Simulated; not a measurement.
# Mo2S4 sheet: levels of theory

The task, for Mo2S4 sheet: compare levels of theory; the runs are relaxing the atoms and single point.

Program: an electronic-structure code. Level of theory: DFT LDA, scalar-relativistic, plane waves, PAW, and further levels as typed in the inputs. These are calculated values, not measurements.

### 1 Starting point

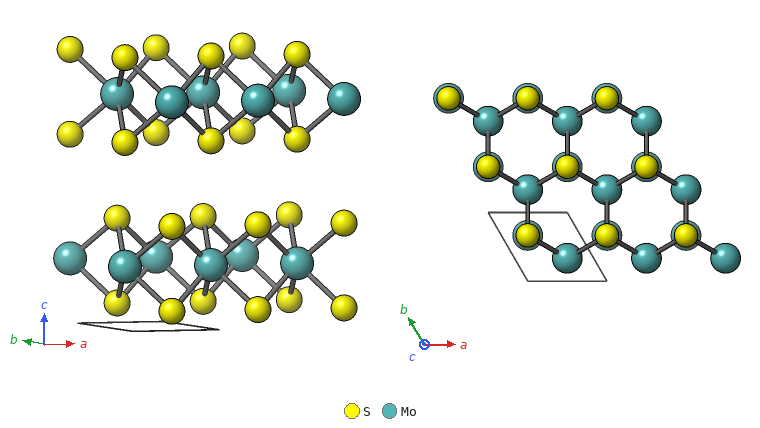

The starting structure, seen from the side (left, normal up) and from above (right) (sulfur yellow, molybdenum teal). 3×3×1 cells are drawn.

Coordinates:

```xyz
6
Lattice="3.1916 0.0000 0.0000 -1.5958 2.7640 0.0000 0.0000 0.0000 27.2770" Properties=species:S:1:pos:R:3 pbc="T T T"
S     1.5958    0.9213    9.0000
Mo    0.0000    1.8427   10.5650
S     1.5958    0.9213   12.1300
S     0.0000    1.8427   15.1470
Mo    1.5958    0.9213   16.7120
S     0.0000    1.8427   18.2770
```

### 2 Relaxing the atoms: Mo2S4 sheet, no spin

File input.yaml:

```yaml
crystal:
  lattice:
    - [3.1916, 0.0, 0.0]
    - [-1.5958, 2.7640066787, 0.0]
    - [0.0, 0.0, 27.277]
  atoms:
    - { symbol: S, position: [0.6666666667, 0.3333333333, 0.3299483081] }
    - { symbol: Mo, position: [0.3333333333, 0.6666666667, 0.3873226528] }
    - { symbol: S, position: [0.6666666667, 0.3333333333, 0.4446969975] }
    - { symbol: S, position: [0.3333333333, 0.6666666667, 0.5553030025] }
    - { symbol: Mo, position: [0.6666666667, 0.3333333333, 0.6126773472] }
    - { symbol: S, position: [0.3333333333, 0.6666666667, 0.6700516919] }
  periodic: [true, true, false]
scf:
  occupations: { method: gaussian, width: 0.02 }
  n_extra_bands: 6
output:
  forces: true
  stress: false
  write_density: true
  write_potential: true
  elf: true
  volumetric_format: npy
kpoints:
  mp_grid: { grid: [12, 12, 1] }
hamiltonian:
  xc: lda
relax:
  f_tol: 0.004
  max_steps: 100
```

Started as:

```
> dft run input.yaml --threads 8 --pin off --max-ram 24576MiB --backend cpu --events-out ev --progress --plain --runs-dir out
```

Log, cut to the lines that bear on the results:

```text
Warning: crystal.periodic: the lattice vector that does not repeat stood 0.000° off the slab's normal, 27.277 Å along it as the deck builds it. The run solves the slab on a vector along the normal, 42.354 Å long, with every atom where it was (on the deck's vector they left 18.00 Å outside [...]
Warning: RAYON_NUM_THREADS=8 ignored (pool sized by the plan → 8); use --threads N
[...]
scf.n_extra_bands = 6 over 26 filled bands (N_el = 52.0): the run solves 32 bands
[...]
Pseudopotentials: kind: paw
Pseudopotential: S, paw, valence charge 6, recommended cutoff 420 eV (normal), S.paw
Pseudopotential: Mo, paw, valence charge 14, recommended cutoff 420 eV (normal), Mo.paw
Functional definition: SPW92
[...]
Crystal: 6 atoms, lattice volume = 373.630 Å³
Basis set: ecut = 420 eV, 7389 PW (Γ)
Bands: 32, of which v1, the nominal top of the filled ones, is band 26 counted from 1 (25 counted from 0)
Symmetry: 12 space group operations
Space group: P-3m1 (ITA 164), of the structure as read, at distance tolerance 7.2e-5 Å
k-points: 19 of 144
[...]
SCF iter   1: F=—  HF=-13169.526752 eV  |F-HF|=—  |Δ(HF+E_count)|=         —  Δρ=4.28e-3  dr2=1.02e-1  ethr=1.77e-3  ⟨swp⟩=15.8  Hψ=5023  notcnv=0
[...]
relax step   1: F+E_penalty+E_count = -13169.52378218 eV  Δ(F+E_penalty+E_count) = +0.000e0 eV  max|allowed force component| = 6.891e-1 eV/Å  Δτ_max = 0.0000 Å  (8 SCF iters, dr2 threshold 4.00e-7 eV, accepted)
[...]
relax step   5: F+E_penalty+E_count = -13169.57517100 eV  Δ(F+E_penalty+E_count) = -4.811e-4 eV  max|allowed force component| = 1.486e-3 eV/Å  Δτ_max = 0.0126 Å  (8 SCF iters, dr2 threshold 2.24e-7 eV, accepted)
[...]
relax step   6: F+E_penalty+E_count = -13169.57517109 eV  Δ(F+E_penalty+E_count) = -8.878e-8 eV  max|allowed force component| = 1.534e-3 eV/Å  Δτ_max = 0.0000 Å  (3 SCF iters, accepted)
NSCF: frozen V_eff on 19 k-points
[...]
WARN: The output density's exchange-correlation potential varies sharply where the density is thin. Do not read a vacuum level from v_tot or v_xc, or from such a field of the output density. On a cell that repeats whose density bears no net charge and no dipole along the vacuum's axis use [...]
SCF converged after 3 iterations
Free energy (F): -13169.575171 eV
[...]
E sigma→0 (E₀):  -13169.575171 eV
Fermi energy:    -5.094197 eV
[...]
--- Forces (eV/Å), atoms counted from 1 ---
  atom   1  S      0.00000000     0.00000000    -0.00153443
  atom   2  Mo     0.00000000     0.00000000    -0.00071334
  atom   3  S      0.00000000     0.00000000    -0.00044292
  atom   4  S     -0.00000000    -0.00000000     0.00044292
  atom   5  Mo     0.00000000    -0.00000000     0.00071334
  atom   6  S      0.00000000    -0.00000000     0.00153443
[...]
--- Band table (eV; the first three rows and the last of 19) ---
[...]
--- Relaxed structure (6 steps of the walk, 6 accepted, 0 SCFs on fresh bases) ---
  F+E_penalty+E_count = -13169.57517109 eV   max|allowed force component| = 1.534e-3 eV/Å
  cell:  # Å, volume = 373.6302 Å³
    - [3.1915999999893687, 0.0, 0.0]
    - [-1.5957999999946844, 2.7640066787092072, 0.0]
    - [0.0, 0.0, 42.353999999825206]
  atoms:
    - { symbol: S, position: [0.6666666666666666, 0.3333333333333333, 0.2154377039112478] }
    - { symbol: Mo, position: [0.3333333333333333, 0.6666666666666666, 0.2515089048564181] }
    - { symbol: S, position: [0.6666666666666666, 0.3333333333333333, 0.28765240253611923] }
    - { symbol: S, position: [0.3333333333333333, 0.6666666666666666, 0.356371774639887] }
    - { symbol: Mo, position: [0.6666666666666666, 0.3333333333333333, 0.3925152723195881] }
    - { symbol: S, position: [0.3333333333333333, 0.6666666666666666, 0.42858647326475846] }
```

Run time: 11 s. Hardware: 8 threads of Intel Xeon Platinum 8488C (Sapphire Rapids), shared host; peak memory 1 GiB.

The steps of the relaxation:

```
step  energy from step 1 (eV/cell)  largest force component (eV/Å)
   1                        0.0000                          0.6891
   2                       -0.0386                          0.3362
   3                       -0.0502                          0.0459
   4                       -0.0509                          0.0598
   5                       -0.0514                          0.0015
   6                       -0.0514                          0.0015
```

Step 1 is the start.

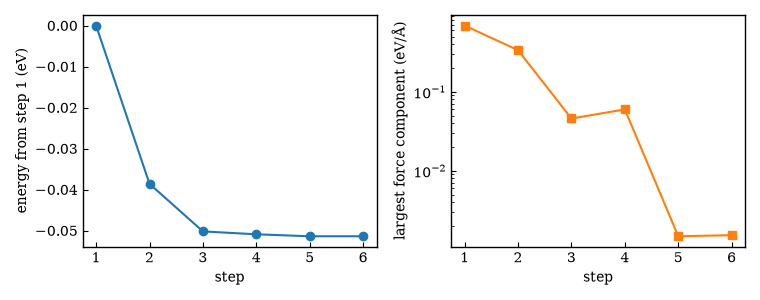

Energy and largest force along the relaxation.

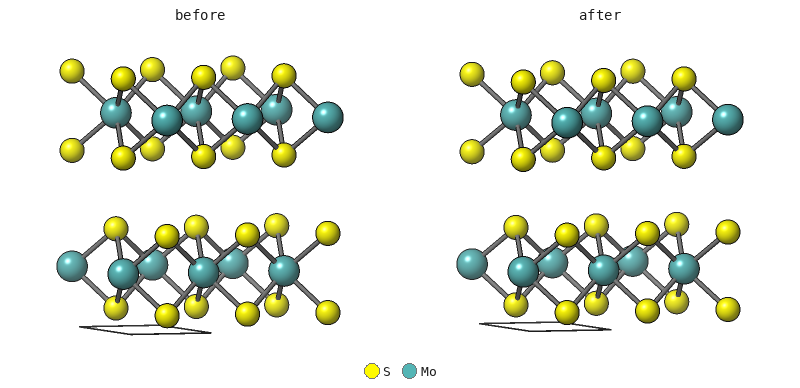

The structure before (left) and after (right) the relaxation, drawn at the same scale.

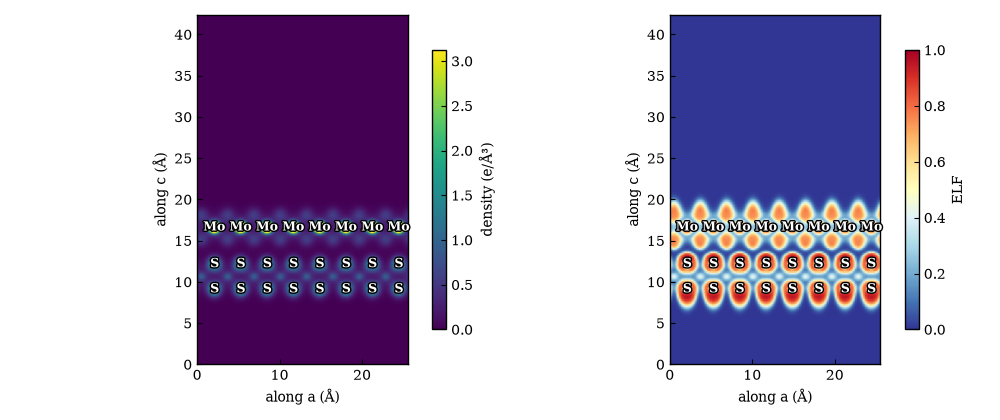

Density (left) and ELF (right) in a lattice plane of the grid's cell (edges 3.19 and 42.35 Å, at 0.333 of the third edge), which holds S and Mo. Only atoms in the plane are labelled; the density scale stops at 3.12 e/Å³. Both are smooth fields of the valence electrons: close to the nuclei they are not physical.

Outside the cores ELF peaks at 0.96 beside S, off the lines to its neighbours, 0.9 Å from S; 0.86 on the S–Mo line, 0.8 Å from S.

### 3 Single point: LDA with spin-orbit coupling

It takes the final geometry of step 2.

File input.yaml:

```yaml
crystal:
  lattice:
    - [3.1916, 0.0, 0.0]
    - [-1.5958, 2.7640066787, 0.0]
    - [0.0, 0.0, 42.3539999998]
  atoms:
    - { symbol: S, position: [0.6666666667, 0.3333333333, 0.2154377039] }
    - { symbol: Mo, position: [0.3333333333, 0.6666666667, 0.2515089049] }
    - { symbol: S, position: [0.6666666667, 0.3333333333, 0.2876524025] }
    - { symbol: S, position: [0.3333333333, 0.6666666667, 0.3563717746] }
    - { symbol: Mo, position: [0.6666666667, 0.3333333333, 0.3925152723] }
    - { symbol: S, position: [0.3333333333, 0.6666666667, 0.4285864733] }
  periodic: [true, true, false]
scf:
  occupations: { method: gaussian, width: 0.01 }
  n_extra_bands: 8
output:
  eigenvalues: true
  eigenstates:
    kpoints:
      - [0.0, 0.0, 0.0]
      - [0.016667, 0.016667, 0.0]
      - [0.033333, 0.033333, 0.0]
      - [0.05, 0.05, 0.0]
      - [0.066667, 0.066667, 0.0]
      - [0.1, 0.1, 0.0]
      - [0.133333, 0.133333, 0.0]
      - [0.166667, 0.166667, 0.0]
      - [0.2, 0.2, 0.0]
      - [0.233333, 0.233333, 0.0]
      - [0.25, 0.25, 0.0]
      - [0.266667, 0.266667, 0.0]
      - [0.283333, 0.283333, 0.0]
      - [0.3, 0.3, 0.0]
      - [0.316667, 0.316667, 0.0]
      - [0.333333, 0.333333, 0.0]
      - [0.35, 0.35, 0.0]
      - [0.366667, 0.366667, 0.0]
      - [0.383333, 0.383333, 0.0]
      - [0.4, 0.4, 0.0]
      - [0.025, 0.0, 0.0]
      - [0.05, 0.0, 0.0]
      - [0.075, 0.0, 0.0]
      - [0.1, 0.0, 0.0]
      - [0.5, 0.0, 0.0]
    top_band: c8
    e_range: [-2.5, 3]
kpoints:
  mp_grid: { grid: [12, 12, 1] }
hamiltonian:
  xc: lda
  pseudopotentials: { kind: paw_fr }
magnetization:
  noncollinear: true
  spin_orbit: true
```

Started as:

```
> dft run input.yaml --threads 8 --pin off --max-ram 24576MiB --backend cpu --events-out ev --progress --plain --runs-dir out
```

Log, cut to the lines that bear on the results:

```text
Warning: RAYON_NUM_THREADS=8 ignored (pool sized by the plan → 8); use --threads N
scf.n_extra_bands = 8 over 52 filled bands (N_el = 52.0): the run solves 60 bands
[...]
Pseudopotentials: kind: paw_fr
Pseudopotential: S, paw_fr, valence charge 6, recommended cutoff 420 eV (normal), S.paw#standard-fr
Pseudopotential: Mo, paw_fr, valence charge 14, recommended cutoff 420 eV (normal), Mo.paw#standard-fr
[... 1 set-up line as earlier in the session ...]
[...]
non-collinear run that drives no moment, with spin-orbit: no starting moment large enough to seed its density (crystal.atoms[].spin), no starting occupations that ask for one, no magnetisation constraint and no magnetic field, so the semilocal B_xc is pinned to zero
Crystal: 6 atoms, lattice volume = 373.630 Å³
Basis set: ecut = 420 eV, 7389 PW (Γ)
Bands: 60, of which v1, the nominal top of the filled ones, is band 52 counted from 1 (51 counted from 0)
[...]
SCF iter  11: F=-13171.850096 eV  HF=-13171.850096 eV  |F-HF|=4.24e-9  |Δ(HF+E_count)|=   1.64e-8  Δρ=9.76e-7  dr2=9.96e-9  dr2_m=0.00e0 (ungated)  ethr=1.92e-10  |M|=0.00e0 ∫|m|=0.00e0 μB  |m|>n=0.0e0 m-floor=0.0e0 τ_xc=0.0e0  ⟨swp⟩=15.0  Hψ=2398  notcnv=0
[...]
NSCF: frozen V_eff on 25 k-points
SCF converged after 11 iterations
Magnetization: |M| = 0.0000 μB,  M = (+0.0000, +0.0000, +0.0000) μB
Absolute magnetization: 0.0000 μB (∫|m|)
  site 0: m = (+0.0000, +0.0000, +0.0000) μB, |m| = 0.0000 μB  (R = 0.99 Å)
  site 1: m = (+0.0000, +0.0000, +0.0000) μB, |m| = 0.0000 μB  (R = 0.99 Å)
  site 2: m = (+0.0000, +0.0000, +0.0000) μB, |m| = 0.0000 μB  (R = 0.99 Å)
  site 3: m = (+0.0000, +0.0000, +0.0000) μB, |m| = 0.0000 μB  (R = 0.99 Å)
  site 4: m = (+0.0000, +0.0000, +0.0000) μB, |m| = 0.0000 μB  (R = 0.99 Å)
  site 5: m = (+0.0000, +0.0000, +0.0000) μB, |m| = 0.0000 μB  (R = 0.99 Å)
Free energy (F): -13171.850096 eV
[...]
E sigma→0 (E₀):  -13171.850096 eV
Fermi energy:    -5.093648 eV
[...]
--- Band table (eV; the first three rows and the last of 19) ---
[...]
```

It took 27 s on 8 threads of Intel Xeon Platinum 8488C (Sapphire Rapids), shared host; peak memory 2.8 GiB.

### 4 Single point: r2SCAN with spin-orbit coupling

It takes the final geometry of step 2.

Changes to input.yaml since step 3:

```diff
@@ -50,3 +50,3 @@
 hamiltonian:
-  xc: lda
+  xc: r2scan
   pseudopotentials: { kind: paw_fr }
```

Started as:

```
> dft run input.yaml --threads 8 --pin off --max-ram 24576MiB --backend cpu --events-out ev --progress --plain --runs-dir out
```

Log, cut to the lines that bear on the results:

```text
Warning: RAYON_NUM_THREADS=8 ignored (pool sized by the plan → 8); use --threads N
scf.n_extra_bands = 8 over 52 filled bands (N_el = 52.0): the run solves 60 bands
[...]
[... 1 set-up line as earlier in the session ...]
Pseudopotential: S, paw_fr, valence charge 6, recommended cutoff 500 eV (meta_gga), S.paw#standard-fr
Pseudopotential: Mo, paw_fr, valence charge 14, recommended cutoff 500 eV (meta_gga), Mo.paw#standard-fr
Functional definition: r2SCAN
[...]
non-collinear run that drives no moment, with spin-orbit: no starting moment large enough to seed its density (crystal.atoms[].spin), no starting occupations that ask for one, no magnetisation constraint and no magnetic field, so the semilocal B_xc is pinned to zero
Crystal: 6 atoms, lattice volume = 373.630 Å³
Basis set: ecut = 500 eV, 9437 PW (Γ), exchange–correlation on 96×96×1280 points (64 copies of the dense FFT grid, shifted against one another)
[...]
NSCF: frozen V_eff on 25 k-points
SCF converged after 12 iterations
Magnetization: |M| = 0.0000 μB,  M = (+0.0000, +0.0000, +0.0000) μB
Absolute magnetization: 0.0000 μB (∫|m|)
  site 0: m = (+0.0000, +0.0000, +0.0000) μB, |m| = 0.0000 μB  (R = 0.99 Å)
  site 1: m = (+0.0000, +0.0000, +0.0000) μB, |m| = 0.0000 μB  (R = 0.99 Å)
  site 2: m = (+0.0000, +0.0000, +0.0000) μB, |m| = 0.0000 μB  (R = 0.99 Å)
  site 3: m = (+0.0000, +0.0000, +0.0000) μB, |m| = 0.0000 μB  (R = 0.99 Å)
  site 4: m = (+0.0000, +0.0000, +0.0000) μB, |m| = 0.0000 μB  (R = 0.99 Å)
  site 5: m = (+0.0000, +0.0000, +0.0000) μB, |m| = 0.0000 μB  (R = 0.99 Å)
Free energy (F): -13551.574820 eV
[...]
E sigma→0 (E₀):  -13551.574820 eV
Fermi energy:    -5.010151 eV
[...]
--- Band table (eV; the first three rows and the last of 19) ---
[...]
  the weakly bound empty levels are not read free of the cell's end (spinor_tau)
```

Run time: 43 s. Hardware: 8 threads of Intel Xeon Platinum 8488C (Sapphire Rapids), shared host; peak memory 4.3 GiB.

(Continued in part 2 of 2.)
